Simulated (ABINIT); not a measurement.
# Li₃ClO: zone-centre modes as displacements

Li₃ClO (space group Pm3̄m, No. 221). The arrows show how the atoms move in two of the vibrations at the zone centre; half a period later all arrows turn round. Modes computed with LDA in ABINIT (a plane-wave cutoff of 980 eV and 6 × 6 × 6 k-points), at the computed lattice constants.

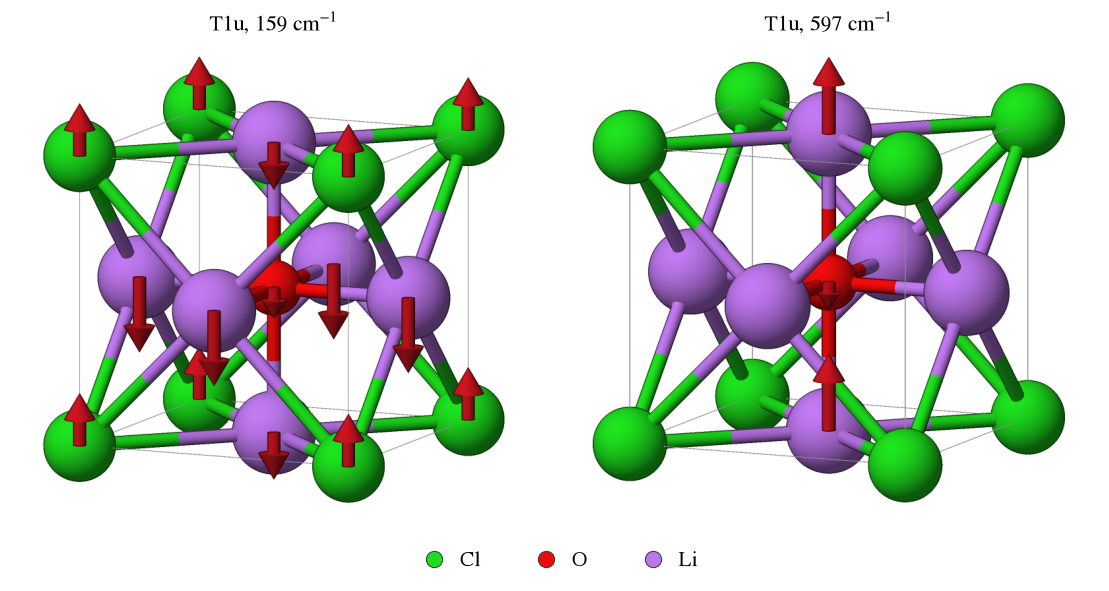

The T1u mode at 159 cm⁻¹ is threefold, so the motion can also point elsewhere; in it Cl has 47 % of the kinetic energy. It absorbs infrared light. The T1u mode at 597 cm⁻¹ is threefold, so the motion can also point elsewhere; in it only O and Li atoms move. It absorbs infrared light. For polar vibrations these are the transverse frequencies; the longitudinal partner, which the crystal's own electric field lifts, lies higher.

Measured cost of this study's runs, whether or not they are used above (ABINIT, LDA, Li3ClO, 5 atoms, k-mesh 6×6×6, cutoff 36 Ha), on shared hosts:

| run | hardware | wall time |
| --- | --- | --- |
| single point | 4 MPI ranks of Arm Neoverse V1 | 11 s |
| zone-centre linear response | 4 MPI ranks of Arm Neoverse V1 | 3.4 min |
| zone-centre analysis | 1 thread of Arm Neoverse V1 | 0.57 s |

Each time is that of one step. Some steps read the files of earlier runs, which need not all be listed here.
